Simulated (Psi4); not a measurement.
# revB3LYP/def2-SVPD (core potential) run of CdH2O2 (SMILES [OH][Cd][OH])

What is the energy change on altering one bond length of CdH2O2 at revB3LYP/def2-SVPD (core potential)? 

The calculation is run with Psi4 1.11.

6 further runs of the same task are left out: 1 that didn't finish, 5 set aside as unsound or not needed.

**1. The system as given**

CdH2O2 has 5 atoms, charge 0, and is taken as a singlet. As SMILES, `[OH][Cd][OH]`. The shape comes from GFN2-xTB, which is rough for such elements, and wasn't checked as a minimum.

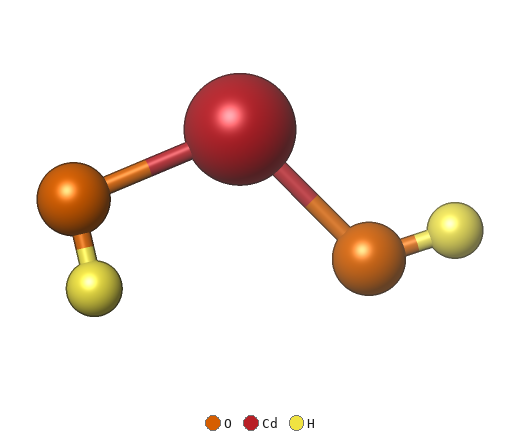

Viewed from a chosen angle; oxygen orange, cadmium red, hydrogen yellow.

**2. Energy and forces at revB3LYP/def2-SVPD (core potential)**

calc.in reads:

```
memory 1600 mb

molecule m {
  0 1
  O
  Cd 1 1.925259
  O 2 1.914392 1 112.22624
  H 1 0.961089 2 116.73012 3 -179.98842
  H 3 0.965302 2 99.89548 1 -0.0812
}

set {
  basis def2-SVPD
  scf_type pk
}

energy_value = gradient("revb3lyp")
```

On the command line:

```bash
$ psi4 -n 1 calc.in calc.out
```

calc.out:

```text
[...]
    !!!  WARNING: ECP capability is in beta. Please check occupations closely.  !!!
[...]
  Running in c1 symmetry.
[...]
  Nuclear repulsion =  119.092669893129710
[...]
  Multiplicity = 1
[...]
  Nalpha       = 19
  Nbeta        = 19
[...]
    Number of basis functions: 96
[...]
   @RKS iter   1:  -318.50817527206164   -4.57769e-01   1.24824e-02 DIIS/ADIIS
[...]
   @RKS iter  13:  -319.10870464249837   -1.25056e-12   3.19519e-09 DIIS
[...]
    Orbital Energies [Eh]
    ---------------------
    Doubly Occupied:
       1A    -19.112808     2A    -19.096367     3A     -4.189591
       4A     -2.697142     5A     -2.696336     6A     -2.692594
       7A     -0.940838     8A     -0.930701     9A     -0.570673
      10A     -0.559056    11A     -0.547731    12A     -0.547703
      13A     -0.546555    14A     -0.434785    15A     -0.410832
      16A     -0.331274    17A     -0.299240    18A     -0.284151
      19A     -0.275421
[...]
  @RKS Final Energy:  -319.10870464249837
   => Energetics <=
    Nuclear Repulsion Energy =            119.0926698931297096
    One-Electron Energy =                -742.9853068488396275
    Two-Electron Energy =                 331.7125471436692692
    DFT Exchange-Correlation Energy =     -26.9286148304577040
    Empirical Dispersion Energy =           0.0000000000000000
    VV10 Nonlocal Energy =                  0.0000000000000000
    Total Energy =                       -319.1087046424983669
[...]
 Multipole Moments:
 ------------------------------------------------------------------------------------
     Multipole            Electronic (a.u.)      Nuclear  (a.u.)        Total (a.u.)
 ------------------------------------------------------------------------------------
 L = 1.  Multiply by 2.5417464519 to convert [e a0] to [Debye]
 Dipole X            :          0.0012160           -0.0016444           -0.0004283
 Dipole Y            :         16.6702788          -15.0278123            1.6424665
 Dipole Z            :         12.5017007          -12.2632824            0.2384182
 Magnitude           :                                                    1.6596806
[...]
  -Total Gradient:
     Atom            X                  Y                   Z
    ------   -----------------  -----------------  -----------------
       1       -0.000001590122    -0.019744475642     0.039259071870
       2       -0.000004298297    -0.028472292608    -0.013722735865
       3        0.000002465842     0.042248354386    -0.034115569293
       4        0.000001170352    -0.000431311633     0.008779582184
       5        0.000002233010     0.006315602264    -0.000383930650
[...]
```

Run time: 8.4 s. Hardware: 1 thread of INTEL XEON PLATINUM 8581C at 2.30GHz (Emerald Rapids), shared host; peak memory 0.63 GiB.

**3. The distorted shape**

job.inp reads:

```
memory 1.6 GB

molecule system {
  0 1
  O     -1.300421     0.471530    -0.250164
  Cd     0.069979    -0.869640    -0.077284
  O      1.764989    -0.116180     0.396146
  H     -2.179511     0.163350    -0.486634
  H      1.549000     0.724430     0.435360
}

set {
  basis    def2-SVPD
  scf_type pk
}

E = gradient('revb3lyp')
print_variables()
```

On the command line:

```bash
$ psi4 -n 1 job.inp job.out
```

job.out:

```text
[...]
    !!!  WARNING: ECP capability is in beta. Please check occupations closely.  !!!
[...]
  Running in c1 symmetry.
[...]
  Nuclear repulsion =  119.683495403993575
[...]
  Multiplicity = 1
[...]
  Nalpha       = 19
  Nbeta        = 19
[...]
    Number of basis functions: 96
[...]
   @RKS iter   1:  -318.48549242607419   -4.32999e-01   1.26480e-02 DIIS/ADIIS
[...]
   @RKS iter  13:  -319.09702993765421   -1.53477e-12   3.08321e-09 DIIS
[...]
    Orbital Energies [Eh]
    ---------------------
    Doubly Occupied:
       1A    -19.113774     2A    -19.086566     3A     -4.190939
       4A     -2.698556     5A     -2.697688     6A     -2.693884
       7A     -0.957167     8A     -0.941175     9A     -0.573272
      10A     -0.562044    11A     -0.549560    12A     -0.549117
      13A     -0.547817    14A     -0.438783    15A     -0.418051
      16A     -0.332279    17A     -0.300351    18A     -0.285849
      19A     -0.277502
[...]
  @RKS Final Energy:  -319.09702993765421
   => Energetics <=
    Nuclear Repulsion Energy =            119.6834954039935752
    One-Electron Energy =                -744.0146921665514128
    Two-Electron Energy =                 332.2029922778154400
    DFT Exchange-Correlation Energy =     -26.9688254529118012
    Empirical Dispersion Energy =           0.0000000000000000
    VV10 Nonlocal Energy =                  0.0000000000000000
    Total Energy =                       -319.0970299376542130
[...]
 Multipole Moments:
 ------------------------------------------------------------------------------------
     Multipole            Electronic (a.u.)      Nuclear  (a.u.)        Total (a.u.)
 ------------------------------------------------------------------------------------
 L = 1.  Multiply by 2.5417464519 to convert [e a0] to [Debye]
 Dipole X            :         -2.2513042            1.3076418           -0.9436624
 Dipole Y            :        -20.4453712           19.0793449           -1.3660264
 Dipole Z            :         -2.7202363            2.3543879           -0.3658484
 Magnitude           :                                                    1.7001093
[...]
  -Total Gradient:
     Atom            X                  Y                   Z
    ------   -----------------  -----------------  -----------------
       1        0.040706126343    -0.013039451513     0.008017368501
       2        0.009108539800     0.030071107348     0.005338817120
       3       -0.083779477477     0.126150126181    -0.006009922199
       4        0.006541244647    -0.005752308663     0.000896356471
       5        0.027323896414    -0.137228303829    -0.008244015846
[...]
```

It took 8.4 s on 1 thread of INTEL XEON PLATINUM 8581C at 2.30GHz (Emerald Rapids), shared host; peak memory 0.63 GiB.

**4. Summary of results**

At revB3LYP/def2-SVPD (core potential):

| quantity | value |
| --- | --- |
| first shape: total energy | -319.10870 Eh |
| first shape: dipole moment | 4.22 D |
| first shape: HOMO energy | -7.49 eV |
| first shape: LUMO energy | -3.37 eV |
| first shape: HOMO–LUMO gap | 4.12 eV |
| first shape: largest force on an atom | 2.792 eV/Å |
| distorted shape: total energy | -319.09703 Eh |
| distorted shape: dipole moment | 4.32 D |
| distorted shape: HOMO energy | -7.55 eV |
| distorted shape: LUMO energy | -3.39 eV |
| distorted shape: HOMO–LUMO gap | 4.16 eV |
| distorted shape: largest force on an atom | 7.793 eV/Å |
| energy change with the O3–H5 bond shortened from 0.965 to 0.869 Å | 0.318 eV |

What this shows: With the O3–H5 bond shortened from 0.965 to 0.869 Å the energy rises by 0.32 eV (30.7 kJ/mol). The first shape isn't relaxed at this level, so the change isn't measured from a minimum. The largest force (first shape) is 2.79 eV/Å: the shape isn't a stationary point for this species at this level.
